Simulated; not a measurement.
For Bk in [Rn] 5f9 7s2, the spin moment of the 5f shell is fixed at a series of values. Theory: scalar-relativistic Kohn-Sham, LDA (Slater exchange, Perdew-Wang correlation), spin-polarised, spherical densities, point nucleus (computed with the in-house radial solver). Wanted, and plotted below: the energy and the exchange splitting.

The energy falls with the moment, to −3.16 eV at M = 5 μB, the largest moment run, in line with Hund's first rule (at fractional spins the functional's fractional-spin error adds to the fall). A fit E = −I M²/4 gives an exchange integral I of about 0.51 eV, and the exchange splitting grows nearly in proportion to M, to 2.53 eV (0.51 eV per μB).

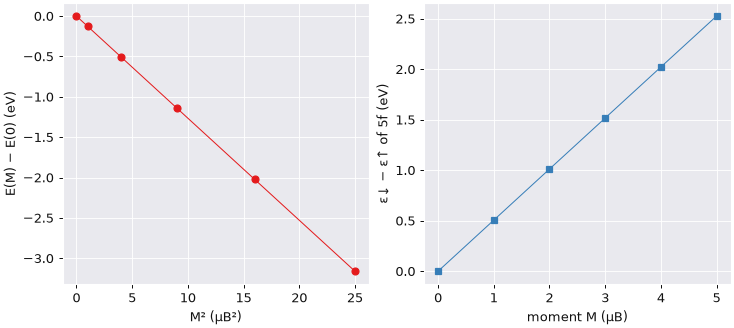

Cost: 6 timed runs behind this took 0.42 to 0.43 s of wall time each (median 0.43 s), on one thread (processor not recorded).
